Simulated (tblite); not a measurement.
# Run report: Sn$_{2}$Cl$_{4}$ (charge −1), frequency calculation

- system: Sn$_{2}$Cl$_{4}$, charge −1, multiplicity 2
- method: GFN2-xTB harmonic vibrations, gas phase (tblite 0.8.0)

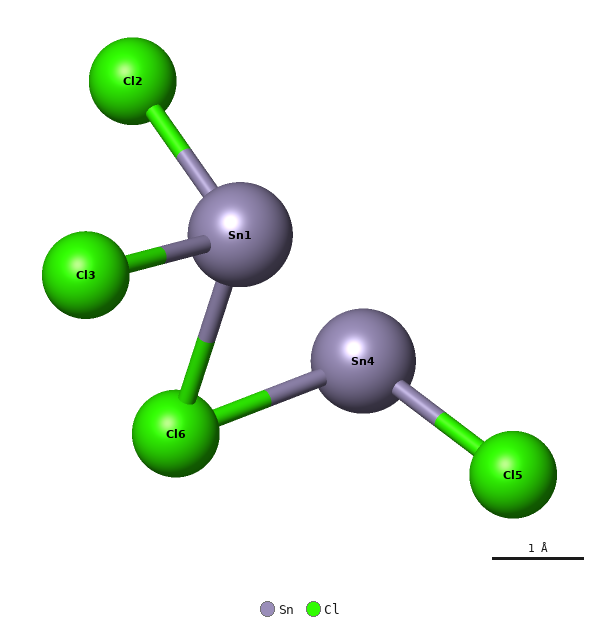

The structure (ball-and-stick view, seen at a tilt; atoms are numbered from 1 in the order of the input). Sticks mark near contacts.

**Input file**
```
{"job": {"kind": "ir", "xc": "GFN2-xTB", "basis": "xTB"}, "charge": -1, "multiplicity": 2}
Sn     0.412554     0.011478     1.135353
Cl    -1.637326     0.708990     2.244292
Cl     0.721442    -2.179288     2.239267
Sn    -0.512214     1.343684    -1.831772
Cl     1.725517     1.234882    -2.764600
Cl    -0.696733    -1.112271    -1.108722
```

The first line tells a small driver script what to run in tblite; the rest is the geometry in Å.

Run on 1 CPU thread, shared host.

Run as:
```bash
OMP_NUM_THREADS=1 python <driver script> task.json out
```

**Log**
```
mode    cm-1     km/mol
  1      23.5      4.60
  2      32.0      2.49
  3      41.4      7.88
  4      55.1      0.62
  5      69.9      2.52
  6      87.5      2.81
  7      97.2      3.52
  8     122.5     27.21
  9     232.8     19.02
 10     247.1     80.87
 11     280.1     75.01
 12     290.6     20.88
ZPE 9.449  H(298)-E 41.173  G(298)-E -99.419 kJ/mol  S 471.55 J/(mol K)
```

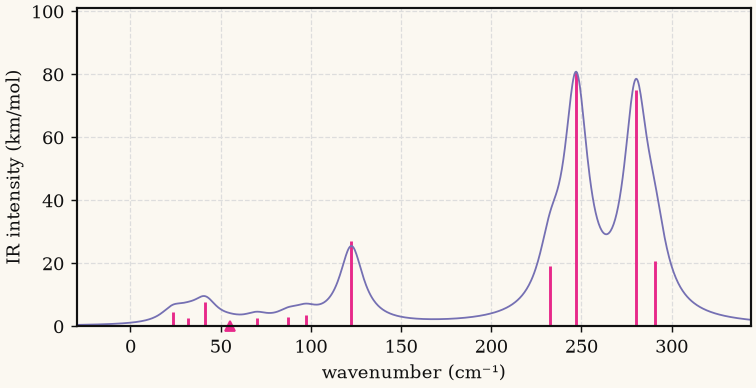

Harmonic infrared spectrum, unscaled: sticks (degenerate modes added up, dark ones marked on the axis) with a Lorentzian envelope of 16 cm⁻¹ full width, scaled to the tallest stick. 12 modes from 24 to 291 cm⁻¹, none imaginary. The strongest line is at 247 cm⁻¹ (81 km/mol). All modes, in cm⁻¹ (km/mol): 24 (4.6), 32 (2.5), 41 (7.9), 55 (0.6), 70 (2.5), 88 (2.8), 97 (3.5), 122 (27), 233 (19.0), 247 (81), 280 (75), 291 (21).

**Key numbers**

| quantity | value |
| --- | --- |
| outcome | converged |
| total energy | −624.5643 eV |
| zero-point energy | 2.2580 kcal/mol |
| peak memory | 0.29 GiB |

The GFN2-xTB harmonic vibrations run behind this (6 atoms in its input) took 0.44 s of wall time on one thread of Intel Xeon Platinum 8375C. The machine was shared with other jobs.
